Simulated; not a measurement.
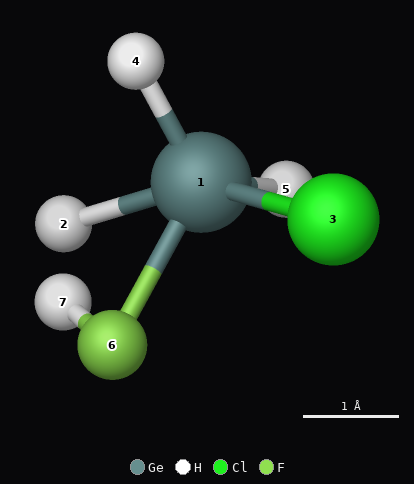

The structure as given in the input (ball-and-stick view, seen at a tilt; atoms are numbered from 1 in the order of the input). Sticks mark near contacts. Bond lengths as drawn: Cl–Ge 2.19 Å, F–Ge 2.01 Å, F–H 1.10 Å and Ge–H 1.52 to 1.83 Å.

**Molecular dynamics, with input and output: GeH$_{4}$ClF (part 1 of 3)**

The run: molecular dynamics of GeH$_{4}$ClF. Method and program: RHF/def2-SVP.

It belongs to a series of runs on one base structure; here: dynamics from the highest image of the converged band. Figures and captions count atoms from 1; the log counts them from 0 in places.

### Input file
```yaml
crystal:
  periodic: [false, false, false]
  atoms:
    - { symbol: Ge, position_ang: [0.195514, 0.162163, -0.080025] }
    - { symbol: H, position_ang: [-0.693808, 0.447073, 1.488839] }
    - { symbol: Cl, position_ang: [1.996055, 0.242885, -1.318531] }
    - { symbol: H, position_ang: [-0.74083, 1.115693, -0.793901] }
    - { symbol: H, position_ang: [-0.065151, -1.326158, 0.031027] }
    - { symbol: F, position_ang: [1.281435, 0.963147, 1.412217] }
    - { symbol: H, position_ang: [0.256286, 0.802096, 1.770372] }
basis:
  gaussian: { orbitals: def2-SVP }
hamiltonian:
  xc: hf
md:
  timestep: 0.5
  n_steps: 200
  ensemble: nve
  temperature: 100.0
  initial_velocities: maxwell_boltzmann
  seed: 3031
```

Hardware: 1 thread of Arm Neoverse V1, 24 GiB of memory available, shared host.

Launched with:
```bash
dft run input.yaml --threads 1 --pin off --max-ram 2048MiB --backend cpu --events-out ev --progress --plain --runs-dir out
```

### The program's output
```
Engine: dft, aarch64-unknown-linux-gnu
Functional definition: HF
  exchange = exact_x
  correlation = 0
870 factors; integrals over basis functions are off by at most 3.2e-4 eV
mean field evaluation 1: about -71729.7652 eV, gradient 2.7e1 eV
mean field evaluation 2: about -71729.7929 eV, gradient 2.7e1 eV
mean field evaluation 4: about -71731.5093 eV, gradient 2.1e0 eV
mean field evaluation 8: about -71731.5275 eV, gradient 1.2e-4 eV
mean field -71731.52750722 eV, -2636.0850145146 hartree, gradient 2.6e-5 eV, S^2 0.000000; 0 other end points of the search recorded, 0 dependent functions left out
the calculation of the forces begins
reference -71731.52750722 eV, -2636.0850145146 hartree; 31, 31 occupied and 53, 53 virtual orbitals, 870 factors
md step     0: t =     0.00 fs  T =   100.0 K  F+E_penalty+E_count = -71731.52750722 eV  E_kin = 0.064630 eV  conserved = -71731.46287722 eV  (33 SCF iters)
these checks for a lower state are left out or cut short: starts, cluster_reference, orbital_swaps, neighbouring_geometries, increment
870 factors; integrals over basis functions are off by at most 3.2e-4 eV
mean field evaluation 16: about -71731.5265 eV, gradient 2.4e-3 eV
mean field -71731.52647627 eV, -2636.0849766280 hartree, gradient 2.9e-5 eV, S^2 0.000000; 0 other end points of the search recorded, 0 dependent functions left out
the calculation of the forces begins
reference -71731.52647627 eV, -2636.0849766280 hartree; 31, 31 occupied and 53, 53 virtual orbitals, 870 factors
md step     1: t =     0.50 fs  T =    98.4 K  F+E_penalty+E_count = -71731.52647627 eV  E_kin = 0.063613 eV  conserved = -71731.46286282 eV  (34 SCF iters)
[... from here on the SCF iterations and repeated set-up lines of each step are left out, up to the last step ...]
md step     2: t =     1.00 fs  T =    93.9 K  F+E_penalty+E_count = -71731.52350251 eV  E_kin = 0.060675 eV  conserved = -71731.46282741 eV  (35 SCF iters)
md step     3: t =     1.50 fs  T =    87.2 K  F+E_penalty+E_count = -71731.51913778 eV  E_kin = 0.056361 eV  conserved = -71731.46277697 eV  (34 SCF iters)
md step     4: t =     2.00 fs  T =    79.6 K  F+E_penalty+E_count = -71731.51417537 eV  E_kin = 0.051457 eV  conserved = -71731.46271869 eV  (35 SCF iters)
md step     5: t =     2.50 fs  T =    72.5 K  F+E_penalty+E_count = -71731.50953623 eV  E_kin = 0.046877 eV  conserved = -71731.46265962 eV  (27 SCF iters)
md step     6: t =     3.00 fs  T =    67.4 K  F+E_penalty+E_count = -71731.50615660 eV  E_kin = 0.043551 eV  conserved = -71731.46260559 eV  (28 SCF iters)
md step     7: t =     3.50 fs  T =    65.5 K  F+E_penalty+E_count = -71731.50489423 eV  E_kin = 0.042334 eV  conserved = -71731.46256050 eV  (28 SCF iters)
md step     8: t =     4.00 fs  T =    68.0 K  F+E_penalty+E_count = -71731.50646589 eV  E_kin = 0.043940 eV  conserved = -71731.46252586 eV  (26 SCF iters)
md step     9: t =     4.50 fs  T =    75.7 K  F+E_penalty+E_count = -71731.51142375 eV  E_kin = 0.048923 eV  conserved = -71731.46250071 eV  (35 SCF iters)
md step    10: t =     5.00 fs  T =    89.3 K  F+E_penalty+E_count = -71731.52017367 eV  E_kin = 0.057691 eV  conserved = -71731.46248226 eV  (35 SCF iters)
md step    11: t =     5.50 fs  T =   109.2 K  F+E_penalty+E_count = -71731.53302982 eV  E_kin = 0.070565 eV  conserved = -71731.46246519 eV  (35 SCF iters)
md step    12: t =     6.00 fs  T =   135.9 K  F+E_penalty+E_count = -71731.55029854 eV  E_kin = 0.087852 eV  conserved = -71731.46244612 eV  (34 SCF iters)
md step    13: t =     6.50 fs  T =   170.1 K  F+E_penalty+E_count = -71731.57235345 eV  E_kin = 0.109928 eV  conserved = -71731.46242528 eV  (35 SCF iters)
md step    14: t =     7.00 fs  T =   212.4 K  F+E_penalty+E_count = -71731.59965712 eV  E_kin = 0.137243 eV  conserved = -71731.46241425 eV  (35 SCF iters)
md step    15: t =     7.50 fs  T =   263.3 K  F+E_penalty+E_count = -71731.63263948 eV  E_kin = 0.170199 eV  conserved = -71731.46244041 eV  (34 SCF iters)
md step    16: t =     8.00 fs  T =   323.1 K  F+E_penalty+E_count = -71731.67135350 eV  E_kin = 0.208804 eV  conserved = -71731.46254922 eV  (34 SCF iters)
md step    17: t =     8.50 fs  T =   390.1 K  F+E_penalty+E_count = -71731.71490690 eV  E_kin = 0.252121 eV  conserved = -71731.46278582 eV  (33 SCF iters)
md step    18: t =     9.00 fs  T =   460.8 K  F+E_penalty+E_count = -71731.76097675 eV  E_kin = 0.297843 eV  conserved = -71731.46313401 eV  (34 SCF iters)
md step    19: t =     9.50 fs  T =   530.5 K  F+E_penalty+E_count = -71731.80628703 eV  E_kin = 0.342866 eV  conserved = -71731.46342128 eV  (34 SCF iters)
md step    20: t =    10.00 fs  T =   597.2 K  F+E_penalty+E_count = -71731.84927609 eV  E_kin = 0.385972 eV  conserved = -71731.46330422 eV  (36 SCF iters)
md step    21: t =    10.50 fs  T =   668.7 K  F+E_penalty+E_count = -71731.89474979 eV  E_kin = 0.432185 eV  conserved = -71731.46256504 eV  (34 SCF iters)
md step    22: t =    11.00 fs  T =   764.8 K  F+E_penalty+E_count = -71731.95593963 eV  E_kin = 0.494279 eV  conserved = -71731.46166028 eV  (36 SCF iters)
md step    23: t =    11.50 fs  T =   905.6 K  F+E_penalty+E_count = -71732.04691429 eV  E_kin = 0.585303 eV  conserved = -71731.46161142 eV  (36 SCF iters)
md step    24: t =    12.00 fs  T =  1091.4 K  F+E_penalty+E_count = -71732.16811635 eV  E_kin = 0.705349 eV  conserved = -71731.46276739 eV  (35 SCF iters)
md step    25: t =    12.50 fs  T =  1296.2 K  F+E_penalty+E_count = -71732.30194069 eV  E_kin = 0.837737 eV  conserved = -71731.46420407 eV  (35 SCF iters)
md step    26: t =    13.00 fs  T =  1487.1 K  F+E_penalty+E_count = -71732.42598279 eV  E_kin = 0.961114 eV  conserved = -71731.46486925 eV  (35 SCF iters)
md step    27: t =    13.50 fs  T =  1646.5 K  F+E_penalty+E_count = -71732.52871107 eV  E_kin = 1.064134 eV  conserved = -71731.46457726 eV  (35 SCF iters)
md step    28: t =    14.00 fs  T =  1778.5 K  F+E_penalty+E_count = -71732.61319470 eV  E_kin = 1.149423 eV  conserved = -71731.46377125 eV  (35 SCF iters)
md step    29: t =    14.50 fs  T =  1900.1 K  F+E_penalty+E_count = -71732.69101371 eV  E_kin = 1.228049 eV  conserved = -71731.46296436 eV  (35 SCF iters)
md step    30: t =    15.00 fs  T =  2029.7 K  F+E_penalty+E_count = -71732.77432864 eV  E_kin = 1.311826 eV  conserved = -71731.46250305 eV  (35 SCF iters)
md step    31: t =    15.50 fs  T =  2177.9 K  F+E_penalty+E_count = -71732.87016272 eV  E_kin = 1.407591 eV  conserved = -71731.46257177 eV  (35 SCF iters)
md step    32: t =    16.00 fs  T =  2342.7 K  F+E_penalty+E_count = -71732.97732231 eV  E_kin = 1.514112 eV  conserved = -71731.46321052 eV  (36 SCF iters)
md step    33: t =    16.50 fs  T =  2509.2 K  F+E_penalty+E_count = -71733.08591007 eV  E_kin = 1.621668 eV  conserved = -71731.46424187 eV  (35 SCF iters)
md step    34: t =    17.00 fs  T =  2654.3 K  F+E_penalty+E_count = -71733.18057396 eV  E_kin = 1.715446 eV  conserved = -71731.46512816 eV  (35 SCF iters)
md step    35: t =    17.50 fs  T =  2760.6 K  F+E_penalty+E_count = -71733.24923574 eV  E_kin = 1.784203 eV  conserved = -71731.46503259 eV  (35 SCF iters)
md step    36: t =    18.00 fs  T =  2834.3 K  F+E_penalty+E_count = -71733.29534790 eV  E_kin = 1.831781 eV  conserved = -71731.46356663 eV  (35 SCF iters)
md step    37: t =    18.50 fs  T =  2909.0 K  F+E_penalty+E_count = -71733.34197603 eV  E_kin = 1.880092 eV  conserved = -71731.46188437 eV  (35 SCF iters)
md step    38: t =    19.00 fs  T =  3020.1 K  F+E_penalty+E_count = -71733.41381873 eV  E_kin = 1.951905 eV  conserved = -71731.46191400 eV  (36 SCF iters)
md step    39: t =    19.50 fs  T =  3166.7 K  F+E_penalty+E_count = -71733.51026975 eV  E_kin = 2.046622 eV  conserved = -71731.46364811 eV  (36 SCF iters)
md step    40: t =    20.00 fs  T =  3311.8 K  F+E_penalty+E_count = -71733.60555875 eV  E_kin = 2.140404 eV  conserved = -71731.46515505 eV  (35 SCF iters)
md step    41: t =    20.50 fs  T =  3420.3 K  F+E_penalty+E_count = -71733.67582551 eV  E_kin = 2.210544 eV  conserved = -71731.46528105 eV  (36 SCF iters)
md step    42: t =    21.00 fs  T =  3485.6 K  F+E_penalty+E_count = -71733.71717637 eV  E_kin = 2.252763 eV  conserved = -71731.46441339 eV  (35 SCF iters)
md step    43: t =    21.50 fs  T =  3525.3 K  F+E_penalty+E_count = -71733.74174574 eV  E_kin = 2.278401 eV  conserved = -71731.46334471 eV  (35 SCF iters)
md step    44: t =    22.00 fs  T =  3563.4 K  F+E_penalty+E_count = -71733.76567461 eV  E_kin = 2.303041 eV  conserved = -71731.46263355 eV  (36 SCF iters)
md step    45: t =    22.50 fs  T =  3616.9 K  F+E_penalty+E_count = -71733.80010964 eV  E_kin = 2.337603 eV  conserved = -71731.46250658 eV  (36 SCF iters)
md step    46: t =    23.00 fs  T =  3689.0 K  F+E_penalty+E_count = -71733.84718889 eV  E_kin = 2.384207 eV  conserved = -71731.46298210 eV  (35 SCF iters)
md step    47: t =    23.50 fs  T =  3768.4 K  F+E_penalty+E_count = -71733.89945464 eV  E_kin = 2.435508 eV  conserved = -71731.46394711 eV  (35 SCF iters)
md step    48: t =    24.00 fs  T =  3832.7 K  F+E_penalty+E_count = -71733.94207352 eV  E_kin = 2.477046 eV  conserved = -71731.46502751 eV  (34 SCF iters)
md step    49: t =    24.50 fs  T =  3858.5 K  F+E_penalty+E_count = -71733.95926782 eV  E_kin = 2.493759 eV  conserved = -71731.46550864 eV  (33 SCF iters)
md step    50: t =    25.00 fs  T =  3838.4 K  F+E_penalty+E_count = -71733.94543119 eV  E_kin = 2.480757 eV  conserved = -71731.46467393 eV  (34 SCF iters)
md step    51: t =    25.50 fs  T =  3793.6 K  F+E_penalty+E_count = -71733.91468483 eV  E_kin = 2.451788 eV  conserved = -71731.46289654 eV  (35 SCF iters)
md step    52: t =    26.00 fs  T =  3762.9 K  F+E_penalty+E_count = -71733.89395739 eV  E_kin = 2.431990 eV  conserved = -71731.46196782 eV  (34 SCF iters)
md step    53: t =    26.50 fs  T =  3765.8 K  F+E_penalty+E_count = -71733.89687758 eV  E_kin = 2.433824 eV  conserved = -71731.46305372 eV  (35 SCF iters)
md step    54: t =    27.00 fs  T =  3779.8 K  F+E_penalty+E_count = -71733.90777290 eV  E_kin = 2.442870 eV  conserved = -71731.46490265 eV  (35 SCF iters)
md step    55: t =    27.50 fs  T =  3764.8 K  F+E_penalty+E_count = -71733.89889196 eV  E_kin = 2.433167 eV  conserved = -71731.46572534 eV  (33 SCF iters)
md step    56: t =    28.00 fs  T =  3699.9 K  F+E_penalty+E_count = -71733.85643925 eV  E_kin = 2.391223 eV  conserved = -71731.46521646 eV  (33 SCF iters)
md step    57: t =    28.50 fs  T =  3593.8 K  F+E_penalty+E_count = -71733.78678918 eV  E_kin = 2.322698 eV  conserved = -71731.46409129 eV  (33 SCF iters)
md step    58: t =    29.00 fs  T =  3471.6 K  F+E_penalty+E_count = -71733.70675957 eV  E_kin = 2.243702 eV  conserved = -71731.46305713 eV  (33 SCF iters)
md step    59: t =    29.50 fs  T =  3357.7 K  F+E_penalty+E_count = -71733.63256984 eV  E_kin = 2.170087 eV  conserved = -71731.46248241 eV  (33 SCF iters)
md step    60: t =    30.00 fs  T =  3266.3 K  F+E_penalty+E_count = -71733.57349084 eV  E_kin = 2.111002 eV  conserved = -71731.46248857 eV  (33 SCF iters)
md step    61: t =    30.50 fs  T =  3197.5 K  F+E_penalty+E_count = -71733.52957487 eV  E_kin = 2.066526 eV  conserved = -71731.46304844 eV  (33 SCF iters)
md step    62: t =    31.00 fs  T =  3138.3 K  F+E_penalty+E_count = -71733.49220765 eV  E_kin = 2.028260 eV  conserved = -71731.46394798 eV  (33 SCF iters)
md step    63: t =    31.50 fs  T =  3068.8 K  F+E_penalty+E_count = -71733.44799051 eV  E_kin = 1.983334 eV  conserved = -71731.46465690 eV  (33 SCF iters)
md step    64: t =    32.00 fs  T =  2975.5 K  F+E_penalty+E_count = -71733.38744323 eV  E_kin = 1.923058 eV  conserved = -71731.46438499 eV  (33 SCF iters)
md step    65: t =    32.50 fs  T =  2868.4 K  F+E_penalty+E_count = -71733.31663954 eV  E_kin = 1.853849 eV  conserved = -71731.46279065 eV  (34 SCF iters)
md step    66: t =    33.00 fs  T =  2784.6 K  F+E_penalty+E_count = -71733.26067039 eV  E_kin = 1.799656 eV  conserved = -71731.46101406 eV  (34 SCF iters)
md step    67: t =    33.50 fs  T =  2761.8 K  F+E_penalty+E_count = -71733.24586848 eV  E_kin = 1.784931 eV  conserved = -71731.46093770 eV  (34 SCF iters)
md step    68: t =    34.00 fs  T =  2801.8 K  F+E_penalty+E_count = -71733.27341687 eV  E_kin = 1.810828 eV  conserved = -71731.46258918 eV  (34 SCF iters)
md step    69: t =    34.50 fs  T =  2870.0 K  F+E_penalty+E_count = -71733.31897076 eV  E_kin = 1.854866 eV  conserved = -71731.46410428 eV  (33 SCF iters)
md step    70: t =    35.00 fs  T =  2931.2 K  F+E_penalty+E_count = -71733.35875285 eV  E_kin = 1.894436 eV  conserved = -71731.46431638 eV  (33 SCF iters)
md step    71: t =    35.50 fs  T =  2977.0 K  F+E_penalty+E_count = -71733.38761991 eV  E_kin = 1.924057 eV  conserved = -71731.46356314 eV  (34 SCF iters)
md step    72: t =    36.00 fs  T =  3022.1 K  F+E_penalty+E_count = -71733.41579794 eV  E_kin = 1.953167 eV  conserved = -71731.46263069 eV  (34 SCF iters)
md step    73: t =    36.50 fs  T =  3087.1 K  F+E_penalty+E_count = -71733.45727048 eV  E_kin = 1.995216 eV  conserved = -71731.46205447 eV  (34 SCF iters)
md step    74: t =    37.00 fs  T =  3185.7 K  F+E_penalty+E_count = -71733.52099472 eV  E_kin = 2.058944 eV  conserved = -71731.46205120 eV  (34 SCF iters)
md step    75: t =    37.50 fs  T =  3317.8 K  F+E_penalty+E_count = -71733.60696477 eV  E_kin = 2.144316 eV  conserved = -71731.46264916 eV  (33 SCF iters)
md step    76: t =    38.00 fs  T =  3468.8 K  F+E_penalty+E_count = -71733.70562325 eV  E_kin = 2.241894 eV  conserved = -71731.46372966 eV  (33 SCF iters)
md step    77: t =    38.50 fs  T =  3613.1 K  F+E_penalty+E_count = -71733.80007839 eV  E_kin = 2.335150 eV  conserved = -71731.46492870 eV  (33 SCF iters)
md step    78: t =    39.00 fs  T =  3724.0 K  F+E_penalty+E_count = -71733.87238141 eV  E_kin = 2.406839 eV  conserved = -71731.46554224 eV  (33 SCF iters)
md step    79: t =    39.50 fs  T =  3790.3 K  F+E_penalty+E_count = -71733.91453780 eV  E_kin = 2.449693 eV  conserved = -71731.46484461 eV  (33 SCF iters)
md step    80: t =    40.00 fs  T =  3830.0 K  F+E_penalty+E_count = -71733.93841233 eV  E_kin = 2.475301 eV  conserved = -71731.46311093 eV  (33 SCF iters)
md step    81: t =    40.50 fs  T =  3880.3 K  F+E_penalty+E_count = -71733.96996835 eV  E_kin = 2.507866 eV  conserved = -71731.46210246 eV  (33 SCF iters)
md step    82: t =    41.00 fs  T =  3961.8 K  F+E_penalty+E_count = -71734.02359997 eV  E_kin = 2.560515 eV  conserved = -71731.46308512 eV  (33 SCF iters)
md step    83: t =    41.50 fs  T =  4053.6 K  F+E_penalty+E_count = -71734.08474245 eV  E_kin = 2.619830 eV  conserved = -71731.46491284 eV  (33 SCF iters)
md step    84: t =    42.00 fs  T =  4115.5 K  F+E_penalty+E_count = -71734.12560482 eV  E_kin = 2.659837 eV  conserved = -71731.46576775 eV  (34 SCF iters)
md step    85: t =    42.50 fs  T =  4125.4 K  F+E_penalty+E_count = -71734.13152232 eV  E_kin = 2.666246 eV  conserved = -71731.46527618 eV  (33 SCF iters)
md step    86: t =    43.00 fs  T =  4091.0 K  F+E_penalty+E_count = -71734.10814489 eV  E_kin = 2.644005 eV  conserved = -71731.46414035 eV  (35 SCF iters)
md step    87: t =    43.50 fs  T =  4036.7 K  F+E_penalty+E_count = -71734.07198575 eV  E_kin = 2.608897 eV  conserved = -71731.46308892 eV  (34 SCF iters)
md step    88: t =    44.00 fs  T =  3986.7 K  F+E_penalty+E_count = -71734.03910894 eV  E_kin = 2.576597 eV  conserved = -71731.46251208 eV  (34 SCF iters)
md step    89: t =    44.50 fs  T =  3954.7 K  F+E_penalty+E_count = -71734.01845694 eV  E_kin = 2.555915 eV  conserved = -71731.46254186 eV  (35 SCF iters)
```

Time and hardware: the run behind this (7 atoms in its input) took 5 min on one thread of Arm Neoverse V1. The machine was shared, and the program was a development build.
